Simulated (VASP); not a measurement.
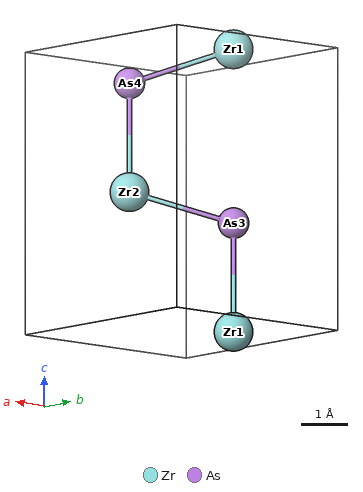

*The starting structure (ball-and-stick view of the cell of the calculation, seen at an oblique angle; atoms are numbered from 1 in the order of the input).*

Near neighbours in the crystal (not all of them lie inside the picture): Zr has 4 As at 2.40 to 2.49 Å; As has 4 Zr at 2.40 to 2.49 Å.

**Geometry relaxation of ZrAs (part 1 of 5)**

System: ZrAs (4 atoms in the cell).
Method: Kohn-Sham DFT of a periodic cell, PBE, VASP PAW PBE potentials, recommended (VASP 6.6.1).

The structure was made by swapping elements on the sites of another compound; it need not be a known phase. The run did not end well.

OSZICAR:
```
N       E                     dE             d eps       ncg     rms          rms(c)
DAV:   1     0.321706337689E+03    0.32171E+03   -0.18724E+04  1260   0.170E+03
DAV:   2    -0.635195535732E+00   -0.32234E+03   -0.31494E+03  1474   0.427E+02
DAV:   3    -0.267327619327E+02   -0.26098E+02   -0.25771E+02  2235   0.922E+01
DAV:   4    -0.280254355599E+02   -0.12927E+01   -0.12888E+01  1749   0.205E+01
DAV:   5    -0.280791228972E+02   -0.53687E-01   -0.53678E-01  1831   0.320E+00    0.245E+01
RMM:   6    -0.260703812361E+02    0.20087E+01   -0.51943E+00  1406   0.115E+01    0.108E+01
RMM:   7    -0.262267427772E+02   -0.15636E+00   -0.54315E+00  1533   0.879E+00    0.210E+00
RMM:   8    -0.261503196891E+02    0.76423E-01   -0.63120E-01  1450   0.528E+00    0.172E+00
RMM:   9    -0.261685400855E+02   -0.18220E-01   -0.24151E-01  1694   0.235E+00    0.356E-01
RMM:  10    -0.261763296994E+02   -0.77896E-02   -0.74784E-02  1793   0.106E+00    0.378E-01
RMM:  11    -0.261793675871E+02   -0.30379E-02   -0.20822E-02  1940   0.504E-01    0.535E-01
RMM:  12    -0.261778438597E+02    0.15237E-02   -0.92195E-03  1620   0.518E-01    0.368E-01
RMM:  13    -0.261778850062E+02   -0.41146E-04   -0.31752E-03  1776   0.330E-01    0.246E-01
RMM:  14    -0.261779220524E+02   -0.37046E-04   -0.60389E-04  1879   0.132E-01    0.212E-01
RMM:  15    -0.261779030017E+02    0.19051E-04   -0.25410E-04  1800   0.980E-02    0.151E-01
RMM:  16    -0.261779012092E+02    0.17926E-05   -0.10859E-04  1841   0.631E-02    0.116E-01
RMM:  17    -0.261778956758E+02    0.55333E-05   -0.27652E-05  1697   0.336E-02    0.972E-02
RMM:  18    -0.261778881643E+02    0.75116E-05   -0.85039E-05  1943   0.809E-02    0.338E-02
RMM:  19    -0.261778881900E+02   -0.25692E-07   -0.10182E-05  1604   0.247E-02    0.154E-02
RMM:  20    -0.261778879191E+02    0.27087E-06   -0.57110E-06  1132   0.140E-02
   1 F= -.26177888E+02 E0= -.26175750E+02  d E =-.261779E+02
       N       E                     dE             d eps       ncg     rms          rms(c)
DAV:   1    -0.103993207504E+03   -0.77815E+02   -0.19909E+03  1772   0.358E+02    0.145E+02
RMM:   2     0.231927676395E+02    0.12719E+03   -0.34694E+02  1647   0.148E+02    0.694E+01
RMM:   3     0.247540289625E+02    0.15613E+01   -0.88149E+01  1733   0.667E+01    0.422E+01
RMM:   4     0.123161719487E+02   -0.12438E+02   -0.89521E+01  1808   0.376E+01    0.206E+01
RMM:   5     0.978291018884E+01   -0.25333E+01   -0.14757E+01  1767   0.241E+01    0.169E+01
RMM:   6     0.798490685353E+01   -0.17980E+01   -0.93676E+00  1756   0.189E+01    0.924E+00
RMM:   7     0.679817033545E+01   -0.11867E+01   -0.72832E+00  1810   0.136E+01    0.406E+00
RMM:   8     0.654030164304E+01   -0.25787E+00    0.99658E-02  1952   0.989E+00    0.218E+00
RMM:   9     0.616758221688E+01   -0.37272E+00   -0.27399E+00  1919   0.812E+00    0.956E-01
RMM:  10     0.602451092141E+01   -0.14307E+00   -0.13237E+00  2045   0.684E+00    0.102E+00
RMM:  11     0.578788988198E+01   -0.23662E+00   -0.20259E+00  1992   0.635E+00    0.826E-01
RMM:  12     0.570601712657E+01   -0.81873E-01   -0.95793E-01  1788   0.617E+00    0.431E-01
RMM:  13     0.560225863461E+01   -0.10376E+00   -0.10616E+00  1841   0.558E+00    0.427E-01
RMM:  14     0.546059964328E+01   -0.14166E+00   -0.12994E+00  1902   0.519E+00    0.543E-01
RMM:  15     0.542831685397E+01   -0.32283E-01   -0.43238E-01  1852   0.494E+00    0.473E-01
RMM:  16     0.537262225318E+01   -0.55695E-01   -0.68810E-01  1750   0.486E+00    0.278E-01
RMM:  17     0.528545884561E+01   -0.87163E-01   -0.88850E-01  1920   0.447E+00    0.304E-01
RMM:  18     0.521740310643E+01   -0.68056E-01   -0.69373E-01  2057   0.427E+00    0.346E-01
RMM:  19     0.516138615600E+01   -0.56017E-01   -0.59429E-01  1993   0.414E+00    0.395E-01
RMM:  20     0.512801775493E+01   -0.33368E-01   -0.42912E-01  1789   0.413E+00    0.354E-01
RMM:  21     0.509663091821E+01   -0.31387E-01   -0.41220E-01  1930   0.410E+00    0.234E-01
RMM:  22     0.502499255503E+01   -0.71638E-01   -0.71914E-01  1730   0.388E+00    0.340E-01
RMM:  23     0.499366762327E+01   -0.31325E-01   -0.34362E-01  1906   0.368E+00    0.336E-01
RMM:  24     0.493910996116E+01   -0.54558E-01   -0.57034E-01  2003   0.357E+00    0.384E-01
RMM:  25     0.492485197774E+01   -0.14258E-01   -0.21850E-01  1808   0.360E+00    0.311E-01
RMM:  26     0.488930298647E+01   -0.35549E-01   -0.42036E-01  1995   0.351E+00    0.242E-01
RMM:  27     0.488245240550E+01   -0.68506E-02   -0.14743E-01  2120   0.362E+00    0.951E-02
RMM:  28     0.483328571744E+01   -0.49167E-01   -0.51926E-01  1740   0.334E+00    0.141E-01
RMM:  29     0.481568244139E+01   -0.17603E-01   -0.20405E-01  1782   0.317E+00    0.135E-01
RMM:  30     0.478094657531E+01   -0.34736E-01   -0.37900E-01  1846   0.308E+00    0.151E-01
RMM:  31     0.475874491287E+01   -0.22202E-01   -0.25134E-01  1766   0.303E+00    0.162E-01
RMM:  32     0.473451572492E+01   -0.24229E-01   -0.27950E-01  1781   0.299E+00    0.164E-01
RMM:  33     0.470960884451E+01   -0.24907E-01   -0.27767E-01  1846   0.293E+00    0.193E-01
RMM:  34     0.468997844757E+01   -0.19630E-01   -0.23186E-01  1760   0.289E+00    0.195E-01
RMM:  35     0.466060800463E+01   -0.29370E-01   -0.31331E-01  1752   0.288E+00    0.248E-01
RMM:  36     0.464493135611E+01   -0.15677E-01   -0.18994E-01  1691   0.281E+00    0.265E-01
RMM:  37     0.462181203161E+01   -0.23119E-01   -0.26269E-01  1547   0.276E+00    0.294E-01
RMM:  38     0.460565038611E+01   -0.16162E-01   -0.19358E-01  1503   0.273E+00    0.316E-01
RMM:  39     0.458395895293E+01   -0.21691E-01   -0.24500E-01  1681   0.270E+00    0.346E-01
RMM:  40     0.457406159461E+01   -0.98974E-02   -0.14590E-01  1983   0.269E+00    0.344E-01
RMM:  41     0.455808058222E+01   -0.15981E-01   -0.20435E-01  2014   0.266E+00    0.349E-01
RMM:  42     0.454996280954E+01   -0.81178E-02   -0.13594E-01  2109   0.264E+00    0.331E-01
RMM:  43     0.453605961933E+01   -0.13903E-01   -0.18626E-01  2043   0.259E+00    0.327E-01
RMM:  44     0.452774169065E+01   -0.83179E-02   -0.13386E-01  2122   0.258E+00    0.315E-01
RMM:  45     0.451200936412E+01   -0.15732E-01   -0.19161E-01  1627   0.251E+00    0.330E-01
RMM:  46     0.450043303160E+01   -0.11576E-01   -0.14797E-01  1517   0.249E+00    0.344E-01
RMM:  47     0.448821554471E+01   -0.12217E-01   -0.15951E-01  1780   0.247E+00    0.353E-01
RMM:  48     0.447694306784E+01   -0.11272E-01   -0.14626E-01  1437   0.244E+00    0.366E-01
RMM:  49     0.446467547483E+01   -0.12268E-01   -0.15540E-01  1396   0.242E+00    0.382E-01
RMM:  50     0.445398770266E+01   -0.10688E-01   -0.14022E-01  1236   0.240E+00    0.397E-01
RMM:  51     0.444263657130E+01   -0.11351E-01   -0.14669E-01  1338   0.238E+00    0.413E-01
RMM:  52     0.443223711574E+01   -0.10399E-01   -0.13640E-01  1504   0.237E+00    0.428E-01
RMM:  53     0.442423225659E+01   -0.80049E-02   -0.12286E-01  1766   0.236E+00    0.431E-01
RMM:  54     0.441788747745E+01   -0.63448E-02   -0.11370E-01  1967   0.236E+00    0.424E-01
RMM:  55     0.440454678340E+01   -0.13341E-01   -0.15520E-01  1737   0.234E+00    0.451E-01
RMM:  56     0.439587750549E+01   -0.86693E-02   -0.11698E-01  1533   0.231E+00    0.467E-01
RMM:  57     0.439704420222E+01    0.11667E-02   -0.71843E-02  2263   0.237E+00    0.424E-01
RMM:  58     0.438589997563E+01   -0.11144E-01   -0.14415E-01  1608   0.228E+00    0.439E-01
RMM:  59     0.438053285439E+01   -0.53671E-02   -0.95154E-02  1767   0.227E+00    0.438E-01
RMM:  60     0.437107576424E+01   -0.94571E-02   -0.12945E-01  1397   0.225E+00    0.450E-01
RMM:  61     0.436381945752E+01   -0.72563E-02   -0.10486E-01  1397   0.224E+00    0.461E-01
RMM:  62     0.435307807535E+01   -0.10741E-01   -0.13268E-01  1683   0.224E+00    0.482E-01
RMM:  63     0.434777210557E+01   -0.53060E-02   -0.93190E-02  1596   0.221E+00    0.486E-01
RMM:  64     0.433933166632E+01   -0.84404E-02   -0.12235E-01  1363   0.220E+00    0.495E-01
RMM:  65     0.433241965132E+01   -0.69120E-02   -0.10153E-01  1338   0.219E+00    0.505E-01
RMM:  66     0.432371671523E+01   -0.87029E-02   -0.12170E-01  1246   0.217E+00    0.517E-01
RMM:  67     0.431655149653E+01   -0.71652E-02   -0.10248E-01  1351   0.216E+00    0.529E-01
RMM:  68     0.430830221379E+01   -0.82493E-02   -0.12034E-01  1318   0.215E+00    0.538E-01
RMM:  69     0.430195328482E+01   -0.63489E-02   -0.99035E-02  1279   0.214E+00    0.546E-01
RMM:  70     0.429196953168E+01   -0.99838E-02   -0.13231E-01  1287   0.213E+00    0.559E-01
RMM:  71     0.428573037385E+01   -0.62392E-02   -0.97641E-02  1269   0.212E+00    0.566E-01
RMM:  72     0.427228639735E+01   -0.13444E-01   -0.15395E-01  1752   0.213E+00    0.591E-01
RMM:  73     0.426632586549E+01   -0.59605E-02   -0.94167E-02  1331   0.210E+00    0.598E-01
RMM:  74     0.425521086978E+01   -0.11115E-01   -0.14733E-01  1286   0.210E+00    0.610E-01
RMM:  75     0.424936626598E+01   -0.58446E-02   -0.95197E-02  1287   0.209E+00    0.614E-01
RMM:  76     0.423856800108E+01   -0.10798E-01   -0.14168E-01  1234   0.207E+00    0.626E-01
RMM:  77     0.423746280296E+01   -0.11052E-02   -0.71910E-02  1926   0.209E+00    0.610E-01
RMM:  78     0.422247752598E+01   -0.14985E-01   -0.15241E-01  1966   0.210E+00    0.646E-01
RMM:  79     0.421748986737E+01   -0.49877E-02   -0.74470E-02  1735   0.206E+00    0.659E-01
RMM:  80     0.421299813955E+01   -0.44917E-02   -0.94646E-02  1650   0.205E+00
   2 F= 0.42129981E+01 E0= 0.42143543E+01  d E =0.303909E+02
       N       E                     dE             d eps       ncg     rms          rms(c)
DAV:   1    -0.348315838513E+02   -0.39049E+02   -0.29169E+02  1962   0.491E+01    0.158E+01
RMM:   2    -0.246767853771E+02    0.10155E+02   -0.70403E+01  1464   0.430E+01    0.582E+00
RMM:   3    -0.265806793592E+02   -0.19039E+01   -0.53477E+01  1696   0.260E+01    0.663E+00
RMM:   4    -0.262255932312E+02    0.35509E+00   -0.78068E+00  1446   0.164E+01    0.252E+00
RMM:   5    -0.269193320716E+02   -0.69374E+00   -0.36870E+00  1703   0.739E+00    0.359E+00
RMM:   6    -0.265115276939E+02    0.40780E+00   -0.30435E+00  1723   0.653E+00    0.946E-01
RMM:   7    -0.266192249965E+02   -0.10770E+00   -0.10845E+00  1862   0.298E+00    0.114E+00
RMM:   8    -0.266630972232E+02   -0.43872E-01   -0.53587E-01  1837   0.211E+00    0.136E+00
RMM:   9    -0.267208366140E+02   -0.57739E-01   -0.35653E-01  1831   0.168E+00    0.170E+00
RMM:  10    -0.267543082838E+02   -0.33472E-01   -0.14585E-01  1873   0.968E-01    0.194E+00
RMM:  11    -0.267476710738E+02    0.66372E-02   -0.61320E-02  1832   0.595E-01    0.187E+00
RMM:  12    -0.267480082892E+02   -0.33722E-03   -0.49300E-02  2010   0.375E-01    0.185E+00
RMM:  13    -0.267614874099E+02   -0.13479E-01   -0.40634E-02  1927   0.329E-01    0.198E+00
RMM:  14    -0.267477691795E+02    0.13718E-01   -0.34636E-02  1760   0.393E-01    0.182E+00
RMM:  15    -0.267456813205E+02    0.20879E-02   -0.38493E-02  1874   0.238E-01    0.176E+00
RMM:  16    -0.267561482017E+02   -0.10467E-01   -0.29649E-02  1754   0.236E-01    0.190E+00
RMM:  17    -0.267481870379E+02    0.79612E-02   -0.28556E-02  1862   0.352E-01    0.163E+00
RMM:  18    -0.267507174925E+02   -0.25305E-02   -0.24358E-02  1943   0.158E-01    0.162E+00
RMM:  19    -0.267608953254E+02   -0.10178E-01   -0.24507E-02  2012   0.923E-02    0.160E+00
RMM:  20    -0.267671023634E+02   -0.62070E-02   -0.55727E-02  1832   0.701E-02    0.161E+00
RMM:  21    -0.267680961915E+02   -0.99383E-03   -0.17127E-02  1848   0.732E-02    0.159E+00
RMM:  22    -0.267745310731E+02   -0.64349E-02   -0.32431E-02  1717   0.712E-02    0.162E+00
RMM:  23    -0.267702185343E+02    0.43125E-02   -0.36224E-02  2162   0.200E-01    0.152E+00
RMM:  24    -0.267679944022E+02    0.22241E-02   -0.25403E-02  2067   0.161E-01    0.149E+00
RMM:  25    -0.267691676000E+02   -0.11732E-02   -0.17617E-02  1942   0.803E-02    0.148E+00
RMM:  26    -0.267712484318E+02   -0.20808E-02   -0.13619E-02  2088   0.133E-01    0.143E+00
RMM:  27    -0.267667109389E+02    0.45375E-02   -0.11665E-02  2288   0.299E-01    0.126E+00
RMM:  28    -0.267650671739E+02    0.16438E-02   -0.10796E-02  2112   0.151E-01    0.120E+00
RMM:  29    -0.267669019470E+02   -0.18348E-02   -0.11396E-02  1788   0.779E-02    0.122E+00
RMM:  30    -0.267674652628E+02   -0.56332E-03   -0.75247E-03  1741   0.655E-02    0.120E+00
RMM:  31    -0.267675834678E+02   -0.11820E-03   -0.54887E-03  1816   0.821E-02    0.120E+00
RMM:  32    -0.267654876100E+02    0.20959E-02   -0.44284E-03  2111   0.146E-01    0.114E+00
RMM:  33    -0.267652977152E+02    0.18989E-03   -0.34514E-03  1793   0.602E-02    0.113E+00
RMM:  34    -0.267590984726E+02    0.61992E-02   -0.52407E-03  2128   0.260E-01    0.957E-01
RMM:  35    -0.267468541623E+02    0.12244E-01   -0.31096E-02  2290   0.766E-01    0.477E-01
RMM:  36    -0.267452135266E+02    0.16406E-02   -0.14028E-02  2154   0.338E-01    0.282E-01
RMM:  37    -0.267456852837E+02   -0.47176E-03   -0.30301E-03  1808   0.134E-01    0.264E-01
RMM:  38    -0.267448716445E+02    0.81364E-03   -0.39530E-03  2119   0.208E-01    0.154E-01
RMM:  39    -0.267448920787E+02   -0.20434E-04   -0.35887E-03  2115   0.178E-01    0.487E-02
RMM:  40    -0.267450217658E+02   -0.12969E-03   -0.15255E-03  1802   0.733E-02    0.428E-02
RMM:  41    -0.267450932546E+02   -0.71489E-04   -0.99599E-04  1780   0.540E-02    0.351E-02
RMM:  42    -0.267451343879E+02   -0.41133E-04   -0.65908E-04  1752   0.436E-02    0.215E-02
RMM:  43    -0.267456185719E+02   -0.48418E-03   -0.77461E-04  1716   0.348E-02    0.218E-02
RMM:  44    -0.267459667490E+02   -0.34818E-03   -0.27133E-03  1385   0.214E-02    0.270E-02
RMM:  45    -0.267464791342E+02   -0.51239E-03   -0.43500E-03  1106   0.172E-02    0.377E-02
RMM:  46    -0.267468728723E+02   -0.39374E-03   -0.36754E-03   999   0.148E-02    0.431E-02
RMM:  47    -0.267473196148E+02   -0.44674E-03   -0.42255E-03  1079   0.159E-02    0.475E-02
RMM:  48    -0.267476816164E+02   -0.36200E-03   -0.34806E-03   958   0.142E-02    0.522E-02
RMM:  49    -0.267483742747E+02   -0.69266E-03   -0.36805E-03   852   0.135E-02    0.618E-02
RMM:  50    -0.267497389253E+02   -0.13647E-02   -0.86645E-03   915   0.154E-02    0.741E-02
RMM:  51    -0.267509359914E+02   -0.11971E-02   -0.10828E-02   924   0.171E-02    0.804E-02
RMM:  52    -0.267517290303E+02   -0.79304E-03   -0.77164E-03  1188   0.207E-02    0.830E-02
RMM:  53    -0.267525293168E+02   -0.80029E-03   -0.79341E-03   806   0.163E-02    0.854E-02
RMM:  54    -0.267530913393E+02   -0.56202E-03   -0.56571E-03   961   0.154E-02    0.864E-02
RMM:  55    -0.267536395971E+02   -0.54826E-03   -0.54772E-03   662   0.136E-02    0.887E-02
RMM:  56    -0.267540383962E+02   -0.39880E-03   -0.40064E-03   598   0.124E-02    0.903E-02
RMM:  57    -0.267543962191E+02   -0.35782E-03   -0.36524E-03   866   0.142E-02    0.897E-02
RMM:  58    -0.267546627652E+02   -0.26655E-03   -0.27817E-03   883   0.127E-02    0.891E-02
RMM:  59    -0.267549052204E+02   -0.24246E-03   -0.24227E-03   643   0.102E-02    0.905E-02
RMM:  60    -0.267551662487E+02   -0.26103E-03   -0.19817E-03   743   0.993E-03    0.912E-02
RMM:  61    -0.267553495400E+02   -0.18329E-03   -0.17684E-03   571   0.905E-03    0.917E-02
RMM:  62    -0.267555354841E+02   -0.18594E-03   -0.16413E-03  1261   0.191E-02    0.967E-02
RMM:  63    -0.267556559814E+02   -0.12050E-03   -0.12970E-03  1530   0.210E-02    0.959E-02
RMM:  64    -0.267557513576E+02   -0.95376E-04   -0.11662E-03  1160   0.154E-02    0.911E-02
RMM:  65    -0.267558439192E+02   -0.92562E-04   -0.93470E-04   782   0.860E-03    0.907E-02
RMM:  66    -0.267559359582E+02   -0.92039E-04   -0.87846E-04   835   0.894E-03    0.907E-02
RMM:  67    -0.267560596220E+02   -0.12366E-03   -0.72270E-04  1655   0.259E-02    0.104E-01
RMM:  68    -0.267561126195E+02   -0.52998E-04   -0.68473E-04  1175   0.143E-02    0.106E-01
RMM:  69    -0.267561418287E+02   -0.29209E-04   -0.55661E-04  1534   0.200E-02    0.102E-01
RMM:  70    -0.267561935708E+02   -0.51742E-04   -0.52787E-04  1051   0.107E-02    0.102E-01
RMM:  71    -0.267562321576E+02   -0.38587E-04   -0.41636E-04  1124   0.102E-02    0.102E-01
RMM:  72    -0.267562685329E+02   -0.36375E-04   -0.40734E-04   862   0.795E-03    0.101E-01
RMM:  73    -0.267563026848E+02   -0.34152E-04   -0.31938E-04   657   0.657E-03    0.102E-01
RMM:  74    -0.267563311260E+02   -0.28441E-04   -0.31385E-04   618   0.578E-03    0.102E-01
RMM:  75    -0.267563567093E+02   -0.25583E-04   -0.24606E-04   569   0.504E-03    0.102E-01
RMM:  76    -0.267563760721E+02   -0.19363E-04   -0.24243E-04   742   0.506E-03    0.101E-01
RMM:  77    -0.267564049908E+02   -0.28919E-04   -0.19162E-04   795   0.630E-03    0.104E-01
RMM:  78    -0.267564243300E+02   -0.19339E-04   -0.18936E-04   434   0.385E-03    0.104E-01
RMM:  79    -0.267564408008E+02   -0.16471E-04   -0.14811E-04   482   0.376E-03    0.104E-01
RMM:  80    -0.267564543276E+02   -0.13527E-04   -0.14677E-04   329   0.309E-03
   3 F= -.26756454E+02 E0= -.26752451E+02  d E =-.578566E+00
       N       E                     dE             d eps       ncg     rms          rms(c)
DAV:   1    -0.330642569673E+02   -0.63078E+01   -0.16626E+02  1565   0.109E+02    0.184E+01
RMM:   2    -0.281693313598E+02    0.48949E+01   -0.12691E+01  1437   0.270E+01    0.591E+00
RMM:   3    -0.275600862517E+02    0.60925E+00   -0.88175E+00  1510   0.175E+01    0.410E+00
RMM:   4    -0.277079158095E+02   -0.14783E+00   -0.13925E+00  1561   0.720E+00    0.889E-01
RMM:   5    -0.277751778577E+02   -0.67262E-01   -0.72839E-01  1702   0.381E+00    0.584E-01
RMM:   6    -0.278044699491E+02   -0.29292E-01   -0.24001E-01  1841   0.175E+00    0.315E-01
RMM:   7    -0.278156090237E+02   -0.11139E-01   -0.98658E-02  1935   0.898E-01    0.257E-01
RMM:   8    -0.278215237447E+02   -0.59147E-02   -0.62406E-02  1793   0.822E-01    0.187E-01
RMM:   9    -0.278251471530E+02   -0.36234E-02   -0.43519E-02  1784   0.513E-01    0.762E-02
RMM:  10    -0.278288732328E+02   -0.37261E-02   -0.35968E-02  2130   0.279E-01    0.107E-01
RMM:  11    -0.278324453380E+02   -0.35721E-02   -0.33898E-02  2142   0.189E-01    0.109E-01
RMM:  12    -0.278357265274E+02   -0.32812E-02   -0.31428E-02  2129   0.139E-01    0.135E-01
RMM:  13    -0.278391074342E+02   -0.33809E-02   -0.32311E-02  2104   0.108E-01    0.141E-01
```

The PBE cell relaxation behind this (4 atoms in its input) was stopped at its time limit after 55 min of wall time on one MPI rank of AMD EPYC 7R43 (Zen 3). Launch command: `mpirun -np 1 vasp_std > vasp.out`. The host was shared with other jobs.
